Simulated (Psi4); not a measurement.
Single-point calculation of BSiH4ClO2

- system: BSiH4ClO2
- method: B3LYP/6-31G*, RKS (Psi4 1.11)

The geometry comes from this level: PBE0-D4/def2-TZVP.

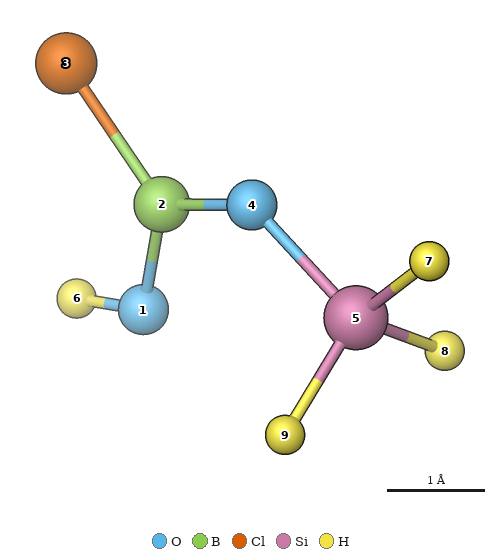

Fig. 1: The input geometry (ball-and-stick view, seen at a tilt; atoms are numbered from 1 in the order of the input). Bond lengths as drawn: B–Cl 1.78 Å, B–O 1.34 to 1.36 Å, H–O 0.96 Å, H–Si 1.48 Å and O–Si 1.66 Å.

## Summary

```tsv
quantity	value
outcome	converged
total energy	−927.574312 hartree
basis functions	91
HOMO	−8.62 eV
LUMO	0.23 eV
dipole moment	1.67 D
hardware	1 thread of Intel Xeon (Granite Rapids), 16 GiB of memory available, shared host
wall time	4.8 s
peak memory	0.65 GiB
```

## Input file (calc.py)
```python
import psi4

psi4.set_memory(1600000000)
psi4.set_num_threads(1)
psi4.set_output_file('bclh4o2si.out', False)

geom = psi4.geometry("""
O     -1.488800     0.491100     0.723100
B     -0.230000     0.993200     0.686000
Cl     0.150700     2.510600     1.524900
O      0.744500     0.354700     0.017900
Si     0.741000    -1.054400    -0.858000
H     -2.103900     1.027600     1.228100
H      2.126200    -1.243000    -1.344100
H     -0.193300    -0.936400    -2.003700
H      0.342200    -2.189700     0.008800
units angstrom
symmetry c1
""")

options = {'basis': '6-31G*', 'scf_type': 'df'}
psi4.set_options(options)

result, w = psi4.energy('B3LYP', return_wfn=True)
print(f'total energy {result:.8f} hartree = {result * 27.211386:.5f} eV')
```

Command:
```bash
python calc.py
```

## Log
```
Psi4 1.11 release

   => Loading Basis Set <=

    Name: 6-31G*
    Role: ORBITAL
    Keyword: BASIS

         ---------------------------------------------------------
                                   SCF
                              RKS Reference
                        1 Threads,   1525 MiB Core
         ---------------------------------------------------------

  ==> Geometry <==

    Molecular point group: c1
    Full point group: C1

    Geometry (in Angstrom), charge = 0, multiplicity = 1:

       Center              X                  Y                   Z               Mass
    ------------   -----------------  -----------------  -----------------  -----------------
         O           -1.595514831342    -0.230776311989     0.299399309040    15.994914619570
         B           -0.336714831342     0.271323688011     0.262299309040    11.009305360000
         CL           0.043985168658     1.788723688011     1.101199309040    34.968852682000
         O            0.637785168658    -0.367176311989    -0.405800690960    15.994914619570
         SI           0.634285168658    -1.776276311989    -1.281700690960    27.976926534650
         H           -2.210614831342     0.305723688011     0.804399309040     1.007825032230
         H            2.019485168658    -1.964876311989    -1.767800690960     1.007825032230
         H           -0.300014831342    -1.658276311989    -2.427400690960     1.007825032230
         H            0.235485168658    -2.911576311989    -0.414900690960     1.007825032230

  Running in c1 symmetry.

  Rotational constants: A =      0.25538  B =      0.05135  C =      0.04341 [cm^-1]
  Rotational constants: A =   7655.98107  B =   1539.28593  C =   1301.25709 [MHz]
  Nuclear repulsion =  265.838890842442993

  Charge       = 0
  Multiplicity = 1
  Electrons    = 56
  Nalpha       = 28
  Nbeta        = 28

  ==> Algorithm <==

  SCF Algorithm Type is DF.
  DIIS enabled.
  MOM disabled.
  Fractional occupation disabled.
  Guess Type is SAD.
  Energy threshold   = 1.00e-06
  Density threshold  = 1.00e-06
  Integral threshold = 1.00e-12

  ==> Primary Basis <==

  Basis Set: 6-31G*
    Blend: 6-31G*
    Number of shells: 42
    Number of basis functions: 91
    Number of Cartesian functions: 91
    Spherical Harmonics?: false
    Max angular momentum: 2

  ==> DFT Potential <==

   => LibXC <=

    Version 7.1.2

   => Composite Functional: B3LYP <=

    B3LYP Hyb-GGA Exchange-Correlation Functional

    Deriv               =              1
    GGA                 =           TRUE
    Meta                =          FALSE

    Exchange Hybrid     =           TRUE
    MP2 Hybrid          =          FALSE

   => Exchange Functionals <=

    0.0800   Slater exchange
    0.7200         Becke 88

   => Exact (HF) Exchange <=

    0.2000               HF

   => Correlation Functionals <=

    0.1900   Vosko, Wilk & Nusair (VWN5_RPA)
    0.8100   Lee, Yang & Parr

   => LibXC Density Thresholds  <==

    XC_HYB_GGA_XC_B3LYP:  1.00E-15

   => Molecular Quadrature <=

    Radial Scheme          =       TREUTLER
    Pruning Scheme         =           NONE
    Nuclear Scheme         =       TREUTLER

    Blocking Scheme        =         OCTREE
    BS radius alpha        =              1
    Pruning alpha          =              1
    Radial Points          =             75
    Spherical Points       =            302
    Total Points           =         193347
    Total Blocks           =           1497
    Max Points             =            256
    Max Functions          =             88
    Weights Tolerance      =       1.00E-15

   => Loading Basis Set <=

    Name: (6-31G* AUX)
    Role: JKFIT
    Keyword: DF_BASIS_SCF

  ==> Integral Setup <==

  DFHelper Memory: AOs need 0.041 GiB; user supplied 0.728 GiB.
  SCF_SUBTYPE=INCORE selected. In-core MEM_DF algorithm will be used.
  Using in-core AOs.

  ==> MemDFJK: Density-Fitted J/K Matrices <==

    J tasked:                   Yes
    K tasked:                   Yes
    wK tasked:                   No
    Memory [MiB]:               745
    Algorithm:                 Core
    Schwarz Cutoff:           1E-12
    Mask sparsity (%):       2.5601
    Fitting Condition:        1E-10

   => Auxiliary Basis Set <=

  Basis Set: (6-31G* AUX)
    Blend: CC-PVDZ-JKFIT
    Number of shells: 180
    Number of basis functions: 603
    Number of Cartesian functions: 603
    Spherical Harmonics?: false
    Max angular momentum: 3

  Cached 100.0% of DFT collocation blocks in 0.390 [GiB].

  Minimum eigenvalue in the overlap matrix is 6.9425156256E-03.
  Reciprocal condition number of the overlap matrix is 1.0477547848E-03.
    Using symmetric orthogonalization.

  ==> Pre-Iterations <==

  SCF Guess: Superposition of Atomic Densities via on-the-fly atomic UHF (no occupation information).

   -------------------------
    Irrep   Nso     Nmo
   -------------------------
     A         91      91
   -------------------------
    Total      91      91
   -------------------------

  ==> Iterations <==

                           Total Energy        Delta E     RMS |[F,P]|

   @DF-RKS iter SAD:  -927.04056845799516   -9.27041e+02   0.00000e+00
   @DF-RKS iter   1:  -927.30646290700463   -2.65894e-01   9.24130e-03 DIIS/ADIIS
   @DF-RKS iter   2:  -926.91907572546859    3.87387e-01   1.43991e-02 DIIS/ADIIS
   @DF-RKS iter   3:  -927.56941239012360   -6.50337e-01   1.12027e-03 DIIS/ADIIS
   @DF-RKS iter   4:  -927.57326610931830   -3.85372e-03   5.81464e-04 DIIS/ADIIS
   @DF-RKS iter   5:  -927.57415794492169   -8.91836e-04   2.13832e-04 DIIS/ADIIS
   @DF-RKS iter   6:  -927.57430957308520   -1.51628e-04   2.58259e-05 DIIS
   @DF-RKS iter   7:  -927.57431214275732   -2.56967e-06   7.60119e-06 DIIS
   @DF-RKS iter   8:  -927.57431240895244   -2.66195e-07   1.48099e-06 DIIS
   @DF-RKS iter   9:  -927.57431241842403   -9.47159e-09   3.57413e-07 DIIS
  Energy and wave function converged.

  ==> Post-Iterations <==

   Electrons on quadrature grid:
      Ntotal   =   56.0000072040 ; deviation = 7.204e-06

    Orbital Energies [Eh]
    ---------------------

    Doubly Occupied:

       1A   -101.536126     2A    -66.163061     3A    -19.184858
       4A    -19.169205     5A     -9.455191     6A     -7.216416
       7A     -7.210906     8A     -7.209875     9A     -6.851571
      10A     -5.311803    11A     -3.672167    12A     -3.669251
      13A     -3.669236    14A     -1.059387    15A     -1.020701
      16A     -0.830612    17A     -0.604952    18A     -0.573056
      19A     -0.479728    20A     -0.465174    21A     -0.433901
      22A     -0.401734    23A     -0.374707    24A     -0.372215
      25A     -0.334595    26A     -0.332146    27A     -0.321007
      28A     -0.316743

    Virtual:

      29A      0.008486    30A      0.030319    31A      0.066040
      32A      0.089226    33A      0.092206    34A      0.107681
      35A      0.127622    36A      0.192234    37A      0.228265
      38A      0.231293    39A      0.262467    40A      0.299602
      41A      0.345467    42A      0.382549    43A      0.406377
      44A      0.459862    45A      0.467419    46A      0.478296
      47A      0.482565    48A      0.557889    49A      0.593668
      50A      0.653012    51A      0.657466    52A      0.683602
      53A      0.734979    54A      0.798932    55A      0.801447
      56A      0.838153    57A      0.859453    58A      0.863112
      59A      0.927677    60A      0.931641    61A      0.986580
      62A      1.032967    63A      1.079118    64A      1.093228
      65A      1.116767    66A      1.128835    67A      1.172193
      68A      1.260844    69A      1.278369    70A      1.328000
      71A      1.343287    72A      1.476964    73A      1.515177
      74A      1.630779    75A      1.672712    76A      1.732953
      77A      1.865845    78A      1.874964    79A      2.089551
      80A      2.182587    81A      2.352755    82A      2.357394
      83A      2.479799    84A      2.712857    85A      2.775279
      86A      2.888200    87A      2.935760    88A      3.452833
      89A      3.839120    90A      3.932876    91A      4.327327

    Final Occupation by Irrep:
              A
    DOCC [    28 ]
    NA   [    28 ]
    NB   [    28 ]

  @DF-RKS Final Energy:  -927.57431241842403

   => Energetics <=

    Nuclear Repulsion Energy =            265.8388908424429928
    One-Electron Energy =               -1808.8763000133524201
    Two-Electron Energy =                 673.5822515671993642
    DFT Exchange-Correlation Energy =     -58.1191548147138874
    Empirical Dispersion Energy =           0.0000000000000000
    VV10 Nonlocal Energy =                  0.0000000000000000
    Total Energy =                       -927.5743124184240287

Computation Completed

Properties will be evaluated at   0.000000,   0.000000,   0.000000 [a0]

Properties computed using the SCF density matrix

 Multipole Moments:

 ------------------------------------------------------------------------------------
     Multipole            Electronic (a.u.)      Nuclear  (a.u.)        Total (a.u.)
 ------------------------------------------------------------------------------------

 L = 1.  Multiply by 2.5417464519 to convert [e a0] to [Debye]
 Dipole X            :         -0.5880904            0.0503979           -0.5376925
 Dipole Y            :          7.4086699           -7.7773067           -0.3686368
 Dipole Z            :          4.7747199           -4.8544016           -0.0796817
 Magnitude           :                                                    0.6567766

 ------------------------------------------------------------------------------------

	total time  =          4 seconds =       0.07 minutes
```

## Standard output
```
total energy -927.57431242 hartree = -25240.58266 eV
```

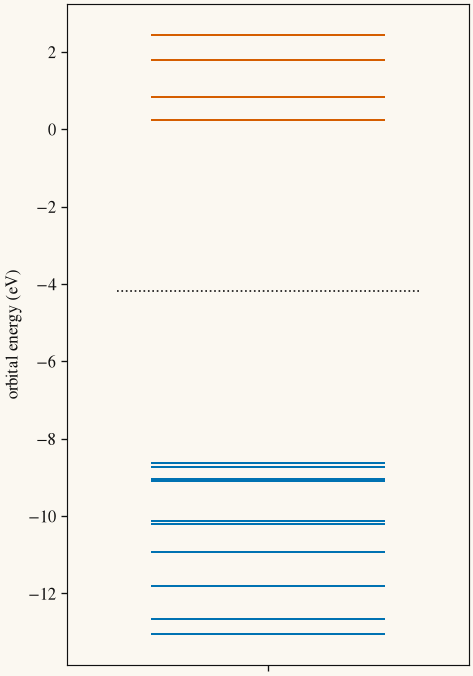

Fig. 2: Orbital energies near the frontier; the dotted line parts filled from empty levels, and levels within 0.02 eV of each other stand side by side. Highest filled −8.62 eV, lowest empty 0.23 eV, 8.85 eV apart.
